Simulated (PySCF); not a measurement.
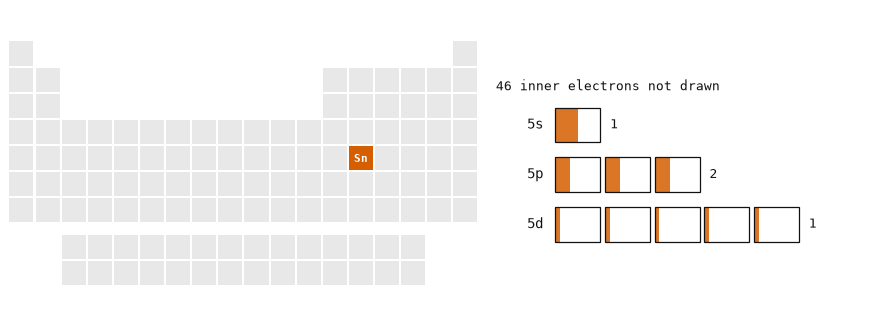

Fig. 1: Left, the place of tin in the periodic table; right, the outer shells of the nominal configuration: a box for each of the 2l + 1 orbitals, shaded by the share of the shell that is filled, with the electron count at the right.

Run report: Sn, atomic calculation

- system: Sn, configuration 1s2 2s2 2p6 3s2 3p6 3d10 4s2 4p6 4d10 5s1 5p2 5d1, multiplicity 5.
- method: unrestricted PBE0, dyall-av2z, non-relativistic, point nucleus (PySCF)

The input:
```python
from pyscf import gto, scf, dft, mp, cc
import basis_set_exchange as bse
mol = gto.M(atom="Sn 0 0 0", charge=0, spin=4, symmetry="D2h",
            basis=gto.basis.parse(bse.get_basis("dyall-av2z", elements=["Sn"], fmt="nwchem", header=False)))
mf = dft.UKS(mol, xc="PBE0")
mf.irrep_nelec = {'Ag': (10, 8), 'B1g': (2, 2), 'B2g': (2, 2), 'B3g': (2, 2), 'B1u': (3, 3), 'B2u': (4, 3), 'B3u': (4, 3)}
mf.kernel()
```

The script is an equivalent of what the driver set up; the driver started from orbitals of its own, so the log can be shorter than this script's would be, and it computed the properties (radii, ⟨L²⟩, response) afterwards. It held the occupations shell by shell, which the script's counts by irreducible representation don't always enforce.

The run was one of a batch that the task file lists, launched with:
```bash
OMP_NUM_THREADS=1 python <driver script> TASK.json OUT
```

Output (extracts):
```
damping factor = 0
level_shift factor = 0
DIIS = <class 'pyscf.scf.diis.CDIIS'>
diis_start_cycle = 1
diis_space = 10
diis_damp = 0
SCF conv_tol = 1e-09
SCF conv_tol_grad = None
number electrons alpha = 27  beta = 23
XC functionals = PBE0
    C. Adamo and V. Barone.,  J. Chem. Phys. 110, 6158 (1999)
    M. Ernzerhof and G. E. Scuseria.,  J. Chem. Phys. 110, 5029 (1999)
cycle= 1 E= -6024.66695188981  delta_E= -0.0317  |g|= 0.034  |ddm|= 1.83
cycle= 2 E= -6024.66330609606  delta_E= 0.00365  |g|= 0.03  |ddm|=  2.2
cycle= 3 E= -6024.65201904015  delta_E= 0.0113  |g|= 0.00701  |ddm|= 1.17
cycle= 4 E= -6024.65212091395  delta_E= -0.000102  |g|= 0.00394  |ddm|= 0.0391
cycle= 5 E= -6024.65241794324  delta_E= -0.000297  |g|= 0.00479  |ddm|= 0.117
cycle= 6 E= -6024.65235484044  delta_E= 6.31e-05  |g|= 0.00422  |ddm|= 0.398
cycle= 7 E= -6024.65206933072  delta_E= 0.000286  |g|= 0.000777  |ddm|= 0.225
cycle= 8 E= -6024.6520609987  delta_E= 8.33e-06  |g|= 6.48e-05  |ddm|= 0.0302
cycle= 9 E= -6024.65206096127  delta_E= 3.74e-08  |g|= 4.08e-06  |ddm|= 0.00228
cycle= 10 E= -6024.65206096127  delta_E= 7.28e-12  |g|= 3.69e-07  |ddm|= 5.13e-05
converged SCF energy = -6024.65206096127  <S^2> = 6.0012072  2S+1 = 5.0004829
```

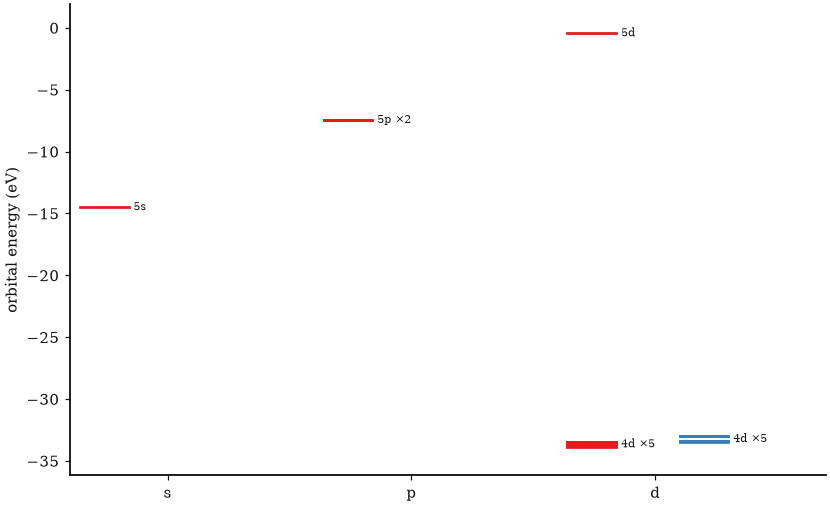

Fig. 2: Orbital energies of the mean field, from the top down to −33.8 eV, by angular momentum, α spin at the left of each column and β at the right; ×n counts the orbitals under one label. Empty levels that the record names by l alone aren't drawn. The highest filled orbital is 5d α at −0.428 eV, the lowest empty one s β at −9.32 eV.

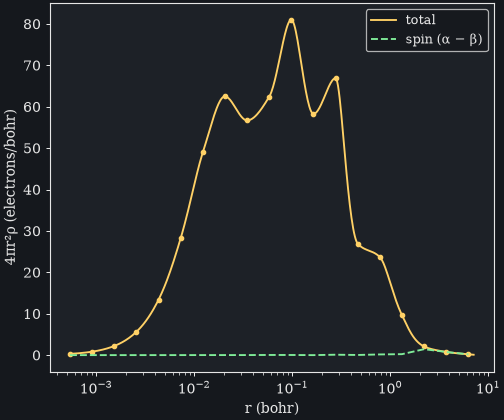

Fig. 3: Spherically averaged radial density 4πr²ρ of the mean field and its spin part; markers are the stored points, which are sparse, and the line is a monotone interpolation between them. The largest stored value is 81.0 electrons/bohr at r = 0.098 bohr. Root-mean-square radii of the shells: 4s 0.903, 4p 0.961, 4d 1.18, 5s 2.58, 5p 3.18, 5d 5.10 bohr.

Key numbers:

```tsv
quantity	value
outcome	converged
total energy	−6024.6521 hartree
kinetic energy	6022.4190 hartree
⟨S²⟩	6.001
⟨L²⟩	7.94
SCF iterations	10
hardware	1 thread of Arm Neoverse V2, 23 GiB of memory available, shared host
wall time	99 s
```

Remarks:

The driver held the occupations shell by shell, and empty p and s levels lie below the filled 5d. The script shown fixes the counts by irreducible representation only, so by itself it can fall to another configuration. Relativity is left out, which matters for an atom this heavy. This is not the ground configuration of the species. ⟨L²⟩ departs from that of the intended term, so the determinant mixes terms. Caveats: unstable response matrix: no polarizability.
